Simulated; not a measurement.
# MoSeO (2H monolayer (Janus)): G0W0 under other settings

Aim: change settings of a G0W0 run on MoSeO (2H monolayer (Janus)) and see what moves.

Program: an electronic-structure code. Level of theory: G0W0 on LDA, plane waves, PAW; PAW set soft_1. Results are calculated unless marked as measured.

In doubt: GW ran without a cut-off Coulomb interaction for the vacuum (step 4), so the values of those runs are not to be relied on.

### 1. Set-up

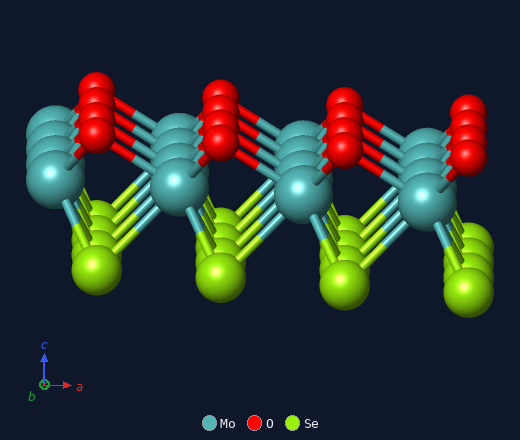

The cell as given, nearly edge on (molybdenum teal, oxygen red, selenium green). 4×4×1 cells are drawn.

The cell holds 3 atoms: 1 Mo, 1 O and 1 Se. Its edges and angles: a = 3.009 Å, b = 3.009 Å, c = 28.900 Å, α = 90.0°, β = 90.0°, γ = 120.0°. Vacuum lies along c.

Structure file:

```cif
data_structure
_symmetry_space_group_name_H-M 'P 1'
_symmetry_Int_Tables_number 1
_cell_length_a 3.0092
_cell_length_b 3.0092
_cell_length_c 28.9000
_cell_angle_alpha 90.000
_cell_angle_beta 90.000
_cell_angle_gamma 120.000
_cell_volume 226.64
loop_
_atom_site_label
_atom_site_type_symbol
_atom_site_fract_x
_atom_site_fract_y
_atom_site_fract_z
_atom_site_occupancy
Mo1 Mo 0.33333 0.66667 0.51151 1
O2 O 0.66667 0.33333 0.54925 1
Se3 Se 0.66667 0.33333 0.45075 1
```

The structure was relaxed with LDA. The runs that relaxed it are not among those shown. The Coulomb interaction is cut off across the vacuum.

### 2. The base run: 3×3×1 mesh, 204 empty bands, screening to 54 eV, PAW set soft_1 files

G0W0 replaces the xc potential by the self-energy, built once from these orbitals. Only a window of levels is corrected, while the sums run over the empty bands that the input names. This step takes PAW set soft_1 files.

Input file input.yaml:

```yaml
crystal:
  lattice:
    - [3.0092173086, 0.0, 0.0]
    - [-1.5046086543, 2.6060586348, 0.0]
    - [0.0, 0.0, 28.9]
  atoms:
    - { symbol: Mo, position: [0.3333333333, 0.6666666667, 0.5115069025] }
    - { symbol: O, position: [0.6666666667, 0.3333333333, 0.5492521945] }
    - { symbol: Se, position: [0.6666666667, 0.3333333333, 0.4507478055] }
  periodic: [true, true, false]
kpoints:
  mp_grid: { grid: [3, 3, 1] }
hamiltonian:
  xc: lda
  pseudopotentials: { kind: paw, paw: { folder: soft_1 }, xc_functional: pbe }
scf:
  occupations: { method: fixed }
gw:
  n_empty_bands: 204
  ecut_chi: 54.0
  qp_bands: [v2, c2]
  qp_kpoints: band_edges
  screening: { model: contour_deformation }
```

Command:

```console
$ dft run input.yaml --threads 4 --pin off --max-ram 17510MiB --backend cpu --events-out ev --progress --plain --runs-dir out
```

Numbers of over 12 decimals in the logs are rounded to 6 here.

The program printed:

```text
Engine: dft, aarch64-unknown-linux-gnu
Pseudopotentials: kind: paw
Pseudopotential: Mo, paw, valence charge 14, recommended cutoff 420 eV (normal), soft_1/Mo.paw
Pseudopotential: O, paw, valence charge 6, recommended cutoff 420 eV (normal), soft_1/O.paw
Pseudopotential: Se, paw, valence charge 16, recommended cutoff 420 eV (normal), soft_1/Se.paw
Functional definition: SPW92
  exchange = slater_x
  correlation = pw_c
Crystal: 3 atoms, lattice volume = 226.639 Å³
Basis set: ecut = 420 eV, 4309 PW (Γ)
Bands: 22, of which v1, the nominal top of the filled ones, is band 18 counted from 1 (17 counted from 0)
Symmetry: 6 space group operations
Space group: P3m1 (ITA 156), of the structure as read, at distance tolerance 6.1e-5 Å
k-points: 3 of 9 (time reversal used)
Non-local potential: Mo, projectors of the file, l = 0: 3, l = 1: 2, l = 2: 2, l = 3: 1
Non-local potential: O, projectors of the file, l = 0: 2, l = 1: 2, l = 2: 1
Non-local potential: Se, projectors of the file, l = 0: 2, l = 1: 2, l = 2: 3, l = 3: 1
PAW form: soft (Blöchl's): semilocal exchange-correlation on the pseudo side does not see the compensation charge
PAW frozen core: Mo, regenerated for the run's functional, and the local potential with it (the file was generated under x = pbe(κ = 0.804, μ = 0.219515), c = pbe(β = 0.066725))
PAW frozen core: O, regenerated for the run's functional, and the local potential with it (the file was generated under x = pbe(κ = 0.804, μ = 0.219515), c = pbe(β = 0.066725))
PAW frozen core: Se, regenerated for the run's functional, and the local potential with it (the file was generated under x = pbe(κ = 0.804, μ = 0.219515), c = pbe(β = 0.066725))
PAW one-centre angular grid: Mo, 590 points (default); XC on 64 Gauss nodes
PAW one-centre angular grid: O, 110 points (default); XC on 64 Gauss nodes
PAW one-centre angular grid: Se, 590 points (default); XC on 64 Gauss nodes
Initial density: superposition of atomic densities (neutral atoms: chi_scale 0, normalization atom)
Initial wavefunctions: pseudopotential atomic-orbital guess
Functional: x = slater, c = lda
SCF iter   1: F=—  HF=-10785.265280 eV  |F-HF|=—  |Δ(HF+E_count)|=         —  Δρ=6.45e-2  dr2=1.18e1  ethr=3.10e-3  ⟨swp⟩=7.3  Hψ=387  notcnv=0  defer=6
preconditioner: auto → Resta (q_TF=auto, 2.008 Å⁻¹)  ε∞=1.9  [insulator: Δε(μ)=2.110 eV  Ē_g=10.946 eV  n_scr=18 (ndim 8)  ℏωp=10.5 eV  f_vac=0.775  ε∞_Penn≈1.9  vacuum switching on, ρ_ref=8.7e-3 e/Å³]
SCF iter   2: F=—  HF=-10784.327588 eV  |F-HF|=—  |Δ(HF+E_count)|=   9.38e-1  Δρ=7.17e-2  dr2=1.57e1  ethr=3.10e-3  ⟨swp⟩=5.0  Hψ=228  notcnv=0  defer=4
SCF iter   3: F=—  HF=-10782.623013 eV  |F-HF|=—  |Δ(HF+E_count)|=    1.70e0  Δρ=1.53e-2  dr2=1.27e0  ethr=3.10e-3  ⟨swp⟩=5.0  Hψ=184  notcnv=0  defer=6
[...]
SCF iter  11: F=-10782.414396 eV  HF=-10782.414396 eV  |F-HF|=2.91e-11  |Δ(HF+E_count)|=   7.53e-9  Δρ=1.44e-6  dr2=5.99e-9  ethr=2.78e-10  ⟨swp⟩=12.0  Hψ=423  notcnv=0
SCF 1 converged in 11 iterations: F = -10782.414396 eV  dr2 = 5.99e-9
[...]
NSCF: frozen V_eff on 3 k-points
G₀W₀ screening: q 1/3
[... further progress lines ...]
NSCF: frozen V_eff on 1 k-points
SCF converged after 11 iterations
Free energy (F): -10782.414396 eV
Harris-Foulkes:  -10782.414396 eV  (|F-HF|=2.91e-11)
Internal energy: -10782.414396 eV  (E = F + TS)
E sigma→0 (E₀):  -10782.414396 eV
Fermi energy:    -5.483828 eV
--- Per-component energies (eV) ---
  E_band       = -1147.378388
  E_kinetic    = 703.027983
  E_local      = -90987.008089  (includes V_loc(G=0)·N_el)
  E_nonlocal   = -143.589071
  E_hartree    = 45040.823503
  E_xc         = -331.235495
  E_vxc        = -401.530532  (∫ρ·V_xc dr)
  E_paw        = -5296.154741  (= ΣΔE_a)
  E_vpaw       = -399.914655  (= ΣTr[D̂ρ^β])
  E_aug_tail   = 0.000448  (compensation charges beyond the density's cutoff)
  E_ewald      = 40228.933969
  E_core_change = 2.787097  (= ΣΔE_core)
  E_smearing   = -0.000000  (= −TS)
  E_closure    = 0.000000  (closes the sum)
  Σ components = -10782.414396   (vs F -10782.414396, Δ=0.00e0)
--- Band table (eV) ---
  k-point 0: bands = [... 14 lower, -9.5039, -7.2156, -7.2156, -5.4838, -3.3242, -3.3242, -2.4388, -2.4388]
  k-point 1: bands = [... 14 lower, -10.4094, -8.6932, -7.5073, -6.8794, -4.2718, -3.5452, -2.5351, -1.7150]
  k-point 2: bands = [... 14 lower, -10.4654, -9.7462, -8.6301, -6.6844, -4.5954, -3.1814, -2.1804, -1.7316]
--- G₀W₀: contour deformation, 7 samples at zero and on the imaginary axis and 1 off it, 9 q-points, 204 empty bands' worth ---
  eigenvalues of the whole cell's RPA ε∞ on this k-mesh (on a slab, of 1 + 4πα/V) = 1.1530, 3.9576, 3.9576; static W/v taken at q = 0 is 0.455213
  gw.qp_kpoints: band_edges: 3 of 3 stored k-points solved, in 1 pass; an edge of the gap read off the rows below is read off those points alone
    ik  band        ε_KS         Σx   Σc(E_QP)       V_xc       Z   E_QP_lin       E_QP  E_QP is
     0    17     -7.2156   -21.2709     1.7205   -20.0051  0.7085    -6.7675    -6.7610  root
     0    18     -5.4838   -21.5849     1.8866   -20.0724  0.7034    -5.1127    -5.1098  root
     0    19     -3.3242   -16.4439    -4.3830   -22.0171  0.7000    -2.0781    -2.1341  root
     0    20     -3.3242   -16.4439    -4.3830   -22.0171  0.7000    -2.0781    -2.1341  root
     1    17     -7.5073   -20.4035     2.0586   -18.6607  0.7141    -7.1948    -7.1915  root
     1    18     -6.8794   -21.2559     2.1615   -19.4242  0.7018    -6.5526    -6.5496  root
     1    19     -4.2718   -14.4803    -3.9902   -19.4393  0.7139    -3.2627    -3.3029  root
     1    20     -3.5452   -16.0947    -4.2720   -21.5029  0.6962    -2.3702    -2.4090  root
     2    17     -8.6301   -22.4413     3.6013   -19.0052  0.6880    -8.4657    -8.4649  root
     2    18     -6.6844   -20.1275     1.3128   -19.2409  0.7129    -6.2625    -6.2582  root
     2    19     -4.5954   -15.7134    -4.2684   -21.0655  0.6997    -3.4505    -3.5118  root
     2    20     -3.1814   -14.6871    -4.2202   -19.9155  0.7094    -2.1361    -2.1732  root
```

Elapsed: 14 s, on 4 threads of Arm Neoverse V1, shared host; peak memory 1.1 GiB; 50 s of CPU time.

In the SCF lines HF is the Harris–Foulkes energy and dr2 the Hartree energy of the density residual, in eV; the loop may stop once dr2 is under the threshold and the program's other checks hold. Hψ counts applications of the Hamiltonian.

Numbers from this step:

```
bands summed                                 : 222
plane waves in the screening matrix          : 197
q-points in the mesh                         : 9
G0W0 gap on the mesh                         : 1.598 eV
k of the valence top                         : 0, 0, 0
k of the conduction bottom                   : 0.3333, 0.3333, 0
starting gap on the mesh                     : 0.8884 eV
Z at the valence top                         : 0.7034
Z at the conduction bottom                   : 0.6997
least direct G0W0 gap on the computed points : 2.746 eV
```

The gap on the mesh goes from 0.89 eV to 1.60 eV, a correction of +0.71 eV. Between the two edge states, bare exchange in place of the xc potential would open the gap by 6.86 eV, and correlation takes back 6.15 eV.

### 3. Variant: taller cell

The cell differs from the one that the last finished run ended in (c 28.900 → 40.900 Å).

input.yaml, the sections that differ from step 2:

```yaml
crystal:
  lattice:
    - [3.0092173086, 0.0, 0.0]
    - [-1.5046086543, 2.6060586348, 0.0]
    - [0.0, 0.0, 40.9]
  atoms:
    - { symbol: Mo, position: [0.3333333333, 0.6666666667, 0.5081307942] }
    - { symbol: O, position: [0.6666666667, 0.3333333333, 0.5348016729] }
    - { symbol: Se, position: [0.6666666667, 0.3333333333, 0.4651983271] }
  periodic: [true, true, false]
gw:
  n_empty_bands: 289
  ecut_chi: 54.0
  qp_bands: [v2, c2]
  qp_kpoints: band_edges
  screening: { model: contour_deformation }
# kpoints, hamiltonian, scf: as in step 2
```

The program printed:

```text
[...]
Crystal: 3 atoms, lattice volume = 320.746 Å³
Basis set: ecut = 420 eV, 6065 PW (Γ)
Bands: 22, of which v1, the nominal top of the filled ones, is band 18 counted from 1 (17 counted from 0)
[... 1 set-up line left out ...]
[...]
k-points: 3 of 9 (time reversal used)
[...]
SCF iter   1: F=—  HF=-10785.266435 eV  |F-HF|=—  |Δ(HF+E_count)|=         —  Δρ=5.42e-2  dr2=1.17e1  ethr=3.10e-3  ⟨swp⟩=6.7  Hψ=369  notcnv=0  defer=6
[...]
SCF iter  13: F=-10782.414445 eV  HF=-10782.414445 eV  |F-HF|=6.65e-8  |Δ(HF+E_count)|=   8.88e-8  Δρ=2.82e-6  dr2=7.27e-8  ethr=2.78e-10  ⟨swp⟩=3.0  Hψ=236  notcnv=0
SCF 1 converged in 13 iterations: F = -10782.414445 eV  dr2 = 7.27e-8
[...]
NSCF: frozen V_eff on 3 k-points
G₀W₀ screening: q 1/3
[... further progress lines ...]
[...]
SCF converged after 13 iterations
Free energy (F): -10782.414445 eV
[...]
Internal energy: -10782.414445 eV  (E = F + TS)
E sigma→0 (E₀):  -10782.414445 eV
Fermi energy:    -5.483742 eV
[...]
--- Band table (eV) ---
  k-point 0: bands = [... 14 lower, -9.5038, -7.2156, -7.2156, -5.4837, -3.3242, -3.3242, -2.4387, -2.4387]
  k-point 1: bands = [... 14 lower, -10.4094, -8.6931, -7.5072, -6.8794, -4.2717, -3.5452, -2.5351, -1.7150]
  k-point 2: bands = [... 14 lower, -10.4654, -9.7462, -8.6300, -6.6844, -4.5954, -3.1814, -2.1804, -1.7316]
[...]
bands read: the sum over 307 bands ends inside a degenerate multiplet in 1 slot, whose members it reads at an even weight; the widest, k=0: bands 307 to 308 (counted from 1) at 1/2 each
[...]
0    17     -7.2156   -21.2710     1.7181   -20.0051  0.7086    -6.7698    -6.7634  root
     0    18     -5.4837   -21.5848     1.8843   -20.0721  0.7035    -5.1150    -5.1121  root
     0    19     -3.3242   -16.4439    -4.3847   -22.0170  0.7001    -2.0799    -2.1357  root
     0    20     -3.3242   -16.4439    -4.3847   -22.0170  0.7001    -2.0799    -2.1357  root
     1    17     -7.5072   -20.4035     2.0578   -18.6607  0.7141    -7.1954    -7.1921  root
     1    18     -6.8794   -21.2559     2.1591   -19.4242  0.7019    -6.5549    -6.5519  root
     1    19     -4.2717   -14.4803    -3.9930   -19.4394  0.7139    -3.2657    -3.3057  root
     1    20     -3.5452   -16.0948    -4.2746   -21.5029  0.6962    -2.3731    -2.4116  root
     2    17     -8.6300   -22.4412     3.5989   -19.0052  0.6881    -8.4679    -8.4671  root
     2    18     -6.6844   -20.1275     1.3104   -19.2409  0.7130    -6.2650    -6.2607  root
     2    19     -4.5954   -15.7134    -4.2723   -21.0655  0.6998    -3.4549    -3.5156  root
     2    20     -3.1814   -14.6871    -4.2220   -19.9156  0.7094    -2.1380    -2.1749  root
```

Wall time 34 s (4 threads); peak memory 1.9 GiB; 2.1 min of CPU time.

The G0W0 gap on the mesh is 1.597 eV.

Against the base:

```tsv
setting	base	variant
empty bands	204	289
cell height (Å)	28.9	40.9
```

```tsv
quantity	variant	base
starting gap on the mesh	0.888	0.888
G0W0 gap on the mesh	1.597	1.598
least direct G0W0 gap on the computed points	2.745	2.746
Z at the valence top	0.703	0.703
Z at the conduction bottom	0.700	0.700
```

### 4. Variant: repeated sheets, Coulomb interaction not cut

The cell differs from the one that the last finished run ended in (c 40.900 → 18.800 Å).

input.yaml, the sections that differ from step 3:

```yaml
crystal:
  lattice:
    - [3.0092173086, 0.0, 0.0]
    - [-1.5046086543, 2.6060586348, 0.0]
    - [0.0, 0.0, 18.8]
  atoms:
    - { symbol: Mo, position: [0.3333333333, 0.6666666667, 0.5176888023] }
    - { symbol: O, position: [0.6666666667, 0.3333333333, 0.5757121501] }
    - { symbol: Se, position: [0.6666666667, 0.3333333333, 0.4242878499] }
  periodic: [true, true, true]
gw:
  n_empty_bands: 132
  ecut_chi: 54.0
  qp_bands: [v2, c2]
  qp_kpoints: band_edges
  screening: { model: contour_deformation }
# kpoints, hamiltonian, scf: as in step 3
```

The program printed:

```text
[...]
Crystal: 3 atoms, lattice volume = 147.433 Å³
Basis set: ecut = 420 eV, 2763 PW (Γ)
Bands: 22, of which v1, the nominal top of the filled ones, is band 18 counted from 1 (17 counted from 0)
[... 1 set-up line left out ...]
[...]
k-points: 3 of 9 (time reversal used)
[...]
SCF iter   1: F=—  HF=-10785.263950 eV  |F-HF|=—  |Δ(HF+E_count)|=         —  Δρ=8.01e-2  dr2=1.15e1  ethr=3.10e-3  ⟨swp⟩=5.7  Hψ=286  notcnv=0  defer=6
[...]
SCF iter  11: F=-10782.423436 eV  HF=-10782.423436 eV  |F-HF|=4.77e-8  |Δ(HF+E_count)|=   8.28e-8  Δρ=3.95e-6  dr2=5.27e-8  ethr=2.78e-10  ⟨swp⟩=7.3  Hψ=306  notcnv=0
SCF 1 converged in 11 iterations: F = -10782.423436 eV  dr2 = 5.27e-8
[...]
G₀W₀ screening: q 1/3
[... further progress lines ...]
[...]
SCF converged after 11 iterations
Free energy (F): -10782.423436 eV
[...]
Internal energy: -10782.423436 eV  (E = F + TS)
E sigma→0 (E₀):  -10782.423436 eV
Fermi energy:    0.180000 eV
[...]
--- Band table (eV) ---
  k-point 0: bands = [... 14 lower, -3.8126, -1.5371, -1.5371, 0.1800, 2.3470, 2.3470, 3.2474, 3.2474]
  k-point 1: bands = [... 14 lower, -4.7468, -3.0055, -1.8250, -1.2122, 1.4166, 2.1335, 3.1400, 3.9633]
  k-point 2: bands = [... 14 lower, -4.7952, -4.0839, -2.9548, -1.0062, 1.0810, 2.5032, 3.4975, 3.9525]
[...]
0    17     -1.5371   -21.3726     1.8391   -20.0074  0.7099    -1.0699    -1.0632  root
     0    18      0.1800   -21.6447     1.9879   -20.0583  0.7048     0.5784     0.5815  root
     0    19      2.3470   -16.3999    -4.4147   -22.0190  0.7006     3.6043     3.5514  root
     0    20      2.3470   -16.3999    -4.4147   -22.0190  0.7006     3.6043     3.5514  root
     1    17     -1.8250   -20.5107     2.1712   -18.6650  0.7156    -1.5028    -1.4995  root
     1    18     -1.2122   -21.3027     2.2598   -19.4140  0.7033    -0.8448    -0.8411  root
     1    19      1.4166   -14.4139    -4.0530   -19.4842  0.7147     2.4766     2.4338  root
     1    20      2.1335   -16.0458    -4.3036   -21.5085  0.6997     3.3336     3.2927  root
     2    17     -2.9548   -22.5084     3.6900   -18.9735  0.6893    -2.8004    -2.7997  root
     2    18     -1.0062   -20.1993     1.4218   -19.2477  0.7142    -0.5410    -0.5360  root
     2    19      1.0810   -15.6689    -4.2946   -21.0622  0.7010     2.2394     2.1796  root
     2    20      2.5032   -14.5974    -4.2787   -19.9359  0.7105     3.6032     3.5630  root
```

Elapsed: 5.4 s, on 4 threads; peak memory 0.66 GiB; 18 s of CPU time.

Against the base:

```tsv
setting	base	variant
empty bands	204	132
cell height (Å)	28.9	18.8
Coulomb cut-off	across the vacuum	none
```

```tsv
quantity	variant	base
starting gap on the mesh	0.901	0.888
G0W0 gap on the mesh	1.598	1.598
least direct G0W0 gap on the computed points	2.716	2.746
Z at the valence top	0.705	0.703
Z at the conduction bottom	0.701	0.700
```

### 5. Results

| Quantity | Value |
| --- | --- |
| base | 1.60 eV, 14 s |
| taller cell | 1.60 eV, 34 s |
| repeated sheets, Coulomb interaction not cut | 1.60 eV, 5.4 s |

**Reading.** Taller cell: the gap moves by −0.001 eV and the time by a factor of 2.5. The variant differs from the base in empty bands and cell height together, so the change can't be laid to one of them. Repeated sheets, Coulomb interaction not cut: the gap moves by +0.0001 eV and the time by a factor of 0.39; such settings are too crude to quote. The variant differs from the base in empty bands, cell height and Coulomb cut-off together, so the change can't be laid to one of them. All runs here use a coarse mesh and modest cutoffs; they test settings and are not final values. Mesh or cutoff lie under what a gap needs, so these runs test behaviour and cost; their gaps are not to be quoted. The mesh in the plane is coarse for a sheet; gap and any exciton binding can still move on denser ones. The many-body steps are scalar-relativistic: spin-orbit coupling is not in them.

[Paths, hosts, dates, memory and timing lines, banners, echoed tables and standing remarks are left out of the program output.]

[Logs are printed without paths, hosts, clocks, repeated set-up lines and the standing remarks that a program may print on its own settings, such as how far it seeks lower states.]

[Runs of the session that timed out or met a known fault of the program may be left out.]

[Cells called generated may have been cut or substituted from an entry of the Crystallography Open Database or the Materials Project.]

[Hosts, paths, dates, database ids (printed as entryN), source tags and the programs' standing remarks are cut or masked in the printed files.]
